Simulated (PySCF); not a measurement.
## Atomic calculation for Rn²⁺

- system: Rn²⁺, configuration 1s2 2s2 2p6 3s2 3p6 3d10 4s2 4p6 4d10 4f14 5s2 5p6 5d10 6s2 6p4, multiplicity 3.
- method: unrestricted PBE0, cc-pVDZ-PP with ECP60, scalar-relativistic core potential (PySCF)

### The input
```python
from pyscf import gto, scf, dft, mp, cc
import basis_set_exchange as bse
txt = bse.get_basis("cc-pVDZ-PP", elements=["Rn"], fmt="nwchem", header=False)
cut = txt.index("\nECP")
mol = gto.M(atom="Rn 0 0 0", charge=2, spin=2, symmetry="D2h",
            basis=gto.basis.parse(txt[:cut]),
            ecp={"Rn": gto.basis.parse_ecp(txt[cut:])})
mf = dft.UKS(mol, xc="PBE0")
mf.irrep_nelec = {'Ag': (4, 4), 'B1g': (1, 1), 'B2g': (1, 1), 'B3g': (1, 1), 'B1u': (2, 1), 'B2u': (2, 2), 'B3u': (2, 1)}
mf.kernel()
```

The script is an equivalent of what the driver set up; the driver started from orbitals of its own, so the log can be shorter than this script's would be, and it computed the properties (radii, ⟨L²⟩, response) afterwards. It also set what the script leaves out: hgrid = 1.2. It held the occupations shell by shell, which the script's counts by irreducible representation don't always enforce.

The run was one of a batch that the task file lists, launched with:
```bash
OMP_NUM_THREADS=1 python <driver script> TASK.json OUT
```

### The program's output (extracts)
```
damping factor = 0
level_shift factor = 0
DIIS = <class 'pyscf.scf.diis.CDIIS'>
diis_start_cycle = 1
diis_space = 10
diis_damp = 0
SCF conv_tol = 1e-09
SCF conv_tol_grad = None
number electrons alpha = 13  beta = 11
XC functionals = PBE0
    C. Adamo and V. Barone.,  J. Chem. Phys. 110, 6158 (1999)
    M. Ernzerhof and G. E. Scuseria.,  J. Chem. Phys. 110, 5029 (1999)
cycle= 1 E= -281.85619156536  delta_E= -0.474  |g|= 0.209  |ddm|=  2.7
cycle= 2 E= -281.866458858621  delta_E= -0.0103  |g|= 0.11  |ddm|= 1.05
cycle= 3 E= -281.870176060906  delta_E= -0.00372  |g|= 0.000988  |ddm|= 0.331
cycle= 4 E= -281.870176868446  delta_E= -8.08e-07  |g|= 0.00012  |ddm|= 0.00816
cycle= 5 E= -281.87017688343  delta_E= -1.5e-08  |g|= 2.11e-05  |ddm|= 0.0013
cycle= 6 E= -281.870176883876  delta_E= -4.46e-10  |g|= 1.48e-06  |ddm|= 0.000239
converged SCF energy = -281.870176883876  <S^2> = 2.0003576  2S+1 = 3.0002384
```

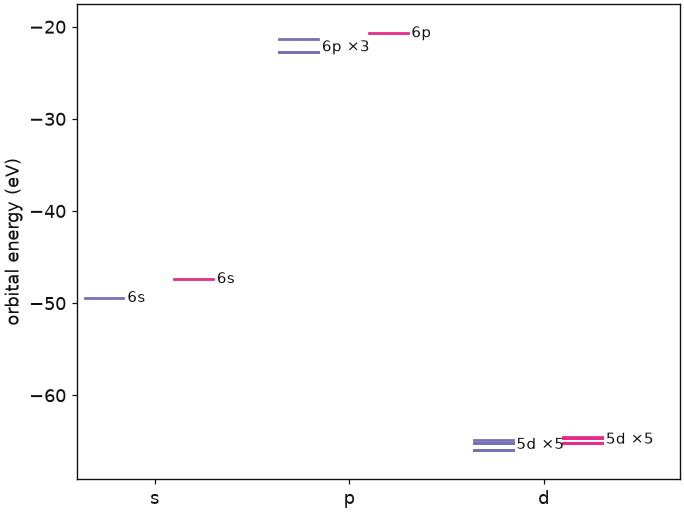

**Figure 1.** Orbital energies of the mean field, from the top down to −66.0 eV, by angular momentum, α spin at the left of each column and β at the right; ×n counts the orbitals under one label. The highest filled orbital is 6p β at −20.7 eV, the lowest empty one p β at −19.0 eV.

### What the run reported

- outcome: converged
- total energy (valence electrons, under a core potential): −281.870177 hartree
- ⟨S²⟩: 2.000
- ⟨L²⟩: 2.00
- SCF iterations: 6
- hardware: 1 thread of Arm Neoverse V1, 23 GiB of memory available, shared host

### What is odd here

The input is odd on purpose: grid misses charge; radial grid too coarse. The program ran to the end. Its numbers are those of this setting; this run alone doesn't show how far the oddity moves them.

The PySCF run behind this took 0.07 s of wall time on one thread of Arm Neoverse V1. The machine was shared with other jobs, which can slow a run. Work shared with other runs, such as the integrals, isn't counted.
